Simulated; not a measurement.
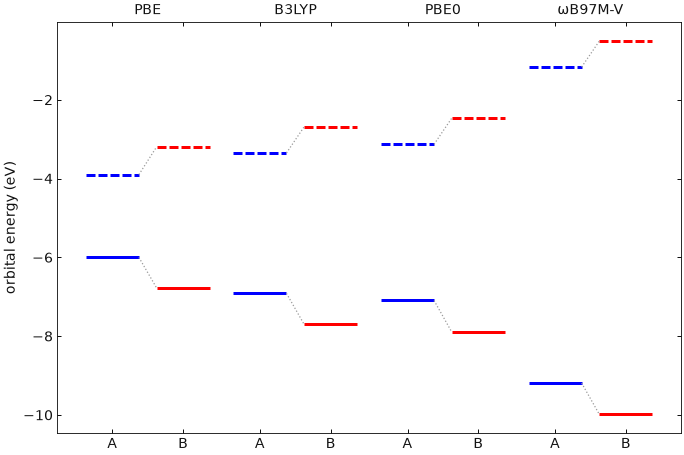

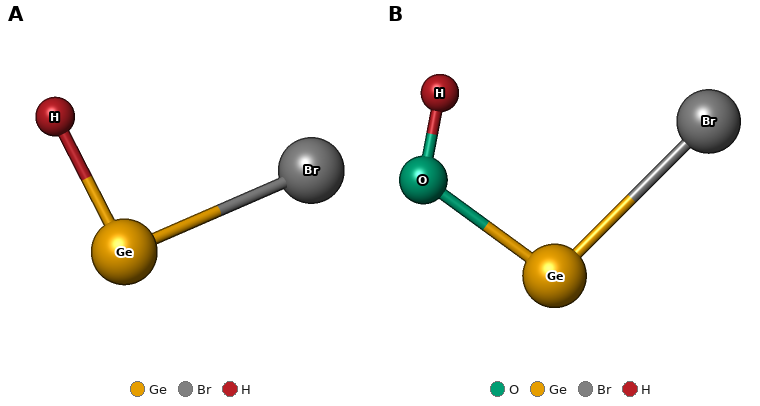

One change: A, GeHBr (SMILES [GeH][Br]), becomes B, GeHOBr (SMILES [OH][Ge][Br]). H on Ge is replaced by OH. HOMO (solid) and LUMO (dashed) computed in def2-TZVPP at PBE0-D4/def2-TZVP geometries, both minima by their frequencies, gas phase.

**What does the change do to HOMO and LUMO?**

PBE: the HOMO falls by 0.78 eV, the LUMO rises by 0.71 eV, and the separation goes from 2.10 to 3.58 eV. B3LYP: the HOMO falls by 0.79 eV, the LUMO rises by 0.67 eV, and the separation goes from 3.57 to 5.02 eV. PBE0: the HOMO falls by 0.80 eV, the LUMO rises by 0.66 eV, and the separation goes from 3.97 to 5.43 eV. ωB97M-V: the HOMO falls by 0.80 eV, the LUMO rises by 0.66 eV, and the separation goes from 8.02 to 9.48 eV.

**Do the functionals agree on the effect?**

They agree on the direction for both levels; the HOMO shift lies between −0.80 and −0.78 eV and the LUMO shift between 0.66 and 0.71 eV, while the separations themselves differ by up to 5.9 eV between functionals.
